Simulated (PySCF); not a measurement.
**NMR shielding calculation of C2H2F6Ge**

System: C2H2F6Ge (bis(trifluoromethyl)germane).
Method: GIAO PBE0/pcSseg-1 NMR shielding, non-relativistic, IEF-PCM water (PySCF 2.14.0).

The geometry comes from this level: PBE0-D3(BJ)/def2-SVP. It belongs to a series of runs on one base structure; here: solvent water. Figures and captions count atoms from 1; the log counts them from 0 in places.

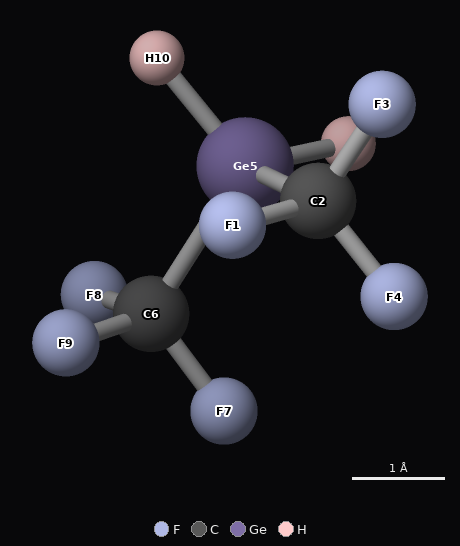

*The input geometry (ball-and-stick view, seen at a tilt; atoms are numbered from 1 in the order of the input). Sticks mark near contacts.*

Bond lengths as drawn: C–F 1.34 Å, C–Ge 1.99 Å and Ge–H 1.53 Å.

Summary

- outcome: converged
- total energy: −2752.296131 hartree
- HOMO: −9.42 eV
- LUMO: 0.57 eV
- dipole moment: 2.75 D
- isotropic shielding, F: 241.8 to 242.5 ppm
- isotropic shielding, C: 49.9 ppm
- isotropic shielding, Ge: 1502.1 ppm
- isotropic shielding, H: 26.5 ppm
- hardware: 1 CPU thread, shared host
- wall time: 23 s
- peak memory: 0.95 GiB

Notes

Spin–orbit coupling is left out, which matters for the heavy atoms.

Input file
```
{"job": {"kind": "nmr", "xc": "PBE0", "basis": "pcSseg-1", "solvent": "water", "pop": false}, "charge": 0, "multiplicity": 1}
F     -1.731934     1.026092    -1.008619
C     -1.584547    -0.143303    -0.380107
F     -2.709723    -0.378598     0.306136
F     -1.474110    -1.093476    -1.313209
Ge    -0.013008    -0.131851     0.848163
C      1.606157     0.235051    -0.257176
F      1.821564    -0.732995    -1.153355
F      2.695897     0.322998     0.514829
F      1.488808     1.386416    -0.925014
H     -0.187022     0.997664     1.864631
H      0.122880    -1.513544     1.489913
```

The first line tells a small driver script what to run in PySCF; the rest is the geometry in Å.

Launch command:
```bash
OMP_NUM_THREADS=1 python <driver script> task.json out
```

Output
```
coarse grid: 54520 points
cycle   1  E = -2752.0441805879  dE =  7.679e-01  |g| = 1.406e+00  |ddm| = 3.091e+00
cycle   2  E = -2751.7866119981  dE =  2.576e-01  |g| = 1.917e+00  |ddm| = 1.501e+00
cycle   3  E = -2752.2936452242  dE = -5.070e-01  |g| = 1.474e-01  |ddm| = 9.265e-01
cycle   4  E = -2752.2958354411  dE = -2.190e-03  |g| = 6.217e-02  |ddm| = 7.678e-02
cycle   5  E = -2752.2961565022  dE = -3.211e-04  |g| = 7.559e-03  |ddm| = 2.950e-02
cycle   6  E = -2752.2961630959  dE = -6.594e-06  |g| = 2.735e-03  |ddm| = 5.787e-03
final grid: 115824 points
cycle   7  E = -2752.2961294582  dE =  7.321e-07  |g| = 3.631e-03  |ddm| = 3.520e-03
cycle   8  E = -2752.2961275508  dE =  1.907e-06  |g| = 5.188e-03  |ddm| = 4.283e-03
cycle   9  E = -2752.2961314280  dE = -3.877e-06  |g| = 2.760e-04  |ddm| = 2.422e-03
cycle  10  E = -2752.2961314406  dE = -1.260e-08  |g| = 1.760e-05  |ddm| = 1.903e-04
cycle  11  E = -2752.2961314406  dE = -2.774e-11  |g| = 4.998e-06  |ddm| = 1.030e-05
```

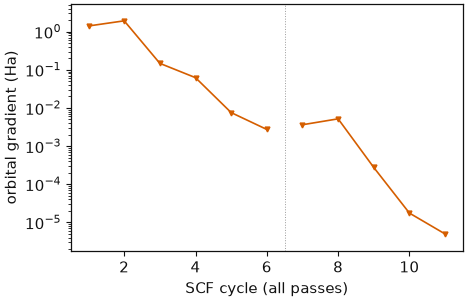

*Convergence of the self-consistent field: orbital gradient against the SCF cycle. The dotted line marks the change from a coarse to the final integration grid.*

The first 6 cycles use a coarse grid, the final grid takes over at cycle 7, and the field converges after 11 cycles in all.

```
converged SCF energy = -2752.2961314406

GIAO shielding tensors (ppm)
atom      isotropic    diamagn.    paramagn.     s11        s22        s33       span
  0 F      242.518     475.092    -232.574    150.548    251.414    325.593    175.045
  1 C       49.953     248.433    -198.480     46.521     46.790     56.547     10.026
  2 F      241.832     472.665    -230.834    146.780    250.107    328.608    181.828
  3 F      242.444     475.106    -232.663    150.177    251.035    326.120    175.942
  4 Ge    1502.147    2753.926   -1251.779   1466.960   1516.549   1522.932     55.972
  5 C       49.926     248.510    -198.584     46.489     46.816     56.473      9.984
  6 F      242.221     475.022    -232.801    149.889    250.513    326.261    176.372
  7 F      241.969     472.604    -230.635    147.262    250.195    328.452    181.190
  8 F      242.402     475.229    -232.827    150.136    251.622    325.446    175.311
  9 H       26.468      26.413       0.055     20.326     21.814     37.263     16.937
 10 H       26.470      26.402       0.067     20.360     21.784     37.265     16.906
```

Hardware: one thread of Arm Neoverse V1. The machine was shared with other jobs.
